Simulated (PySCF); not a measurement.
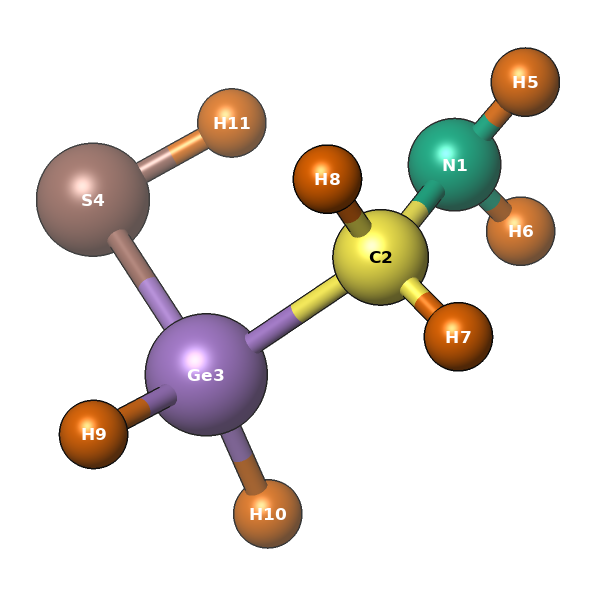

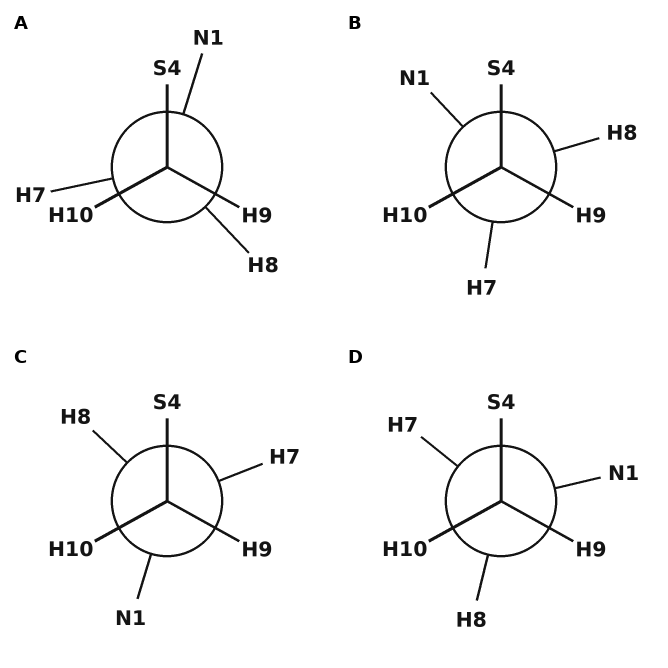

Distant atoms are faded towards the background colour. Bonds that would overlap in a projection are set slightly apart. Computed geometry: PBE0-D3(BJ)/def2-SVP optimisation. No frequency run is at hand to confirm it as a minimum.

Which Newman projection shows the view along Ge3–C2, with Ge3 in front?

B. The torsion angle S4–Ge3–C2–N1 is −43°, synclinal (gauche).

Timing: the PBE0-D3(BJ)/def2-SVP geometry optimisation behind this (11 atoms in its input) needed 30 s of wall time on one thread (processor not recorded).
